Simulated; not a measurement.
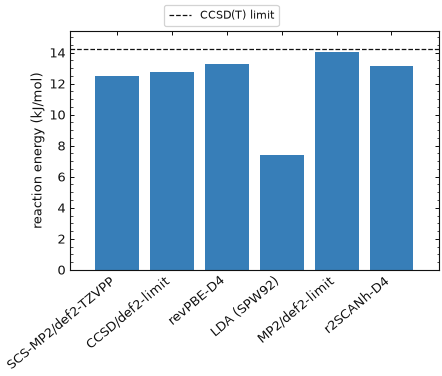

Electronic reaction energy of CH₅F₂NOSn (C[O][Sn]([NH2])([F])[F]) + NH₃ (N) → SnN₂H₄F₂ ([NH2][Sn]([NH2])([F])[F]) + CH₄O (CO) (SMILES in brackets) at several levels (functionals in def2-TZVPP unless a basis is named), isolated molecules at PBE0-D4 triple-zeta geometries, minima by their frequencies, no zero-point or thermal terms. The line is frozen-core CCSD(T) at the basis limit (MP2 extrapolated from triple and quadruple zeta, plus CCSD(T) less MP2 in a smaller set). The distance of SCS-MP2/def2-TZVPP to the limit includes basis error. Core potentials past Kr.

Which level comes closest to the line (CCSD(T) limit), and which misses most?

Closest MP2/def2-limit (14.0 kJ/mol), against 14.2 kJ/mol; farthest LDA (SPW92) (7.4 kJ/mol).

Give the values.

```tsv
level	kJ/mol	less CCSD(T) limit
SCS-MP2/def2-TZVPP	12.5	−1.7
CCSD/def2-limit	12.8	−1.5
revPBE-D4	13.3	−1.0
LDA (SPW92)	7.4	−6.8
MP2/def2-limit	14.0	−0.2
r2SCANh-D4	13.1	−1.1
CCSD(T) limit	14.2	0.0
```

Known limits of this run: outer-core shells are correlated without core-valence functions, which makes the correlated values less sure; spin-orbit coupling is left out, and with Sn it can shift these values; one conformer of each flexible molecule.
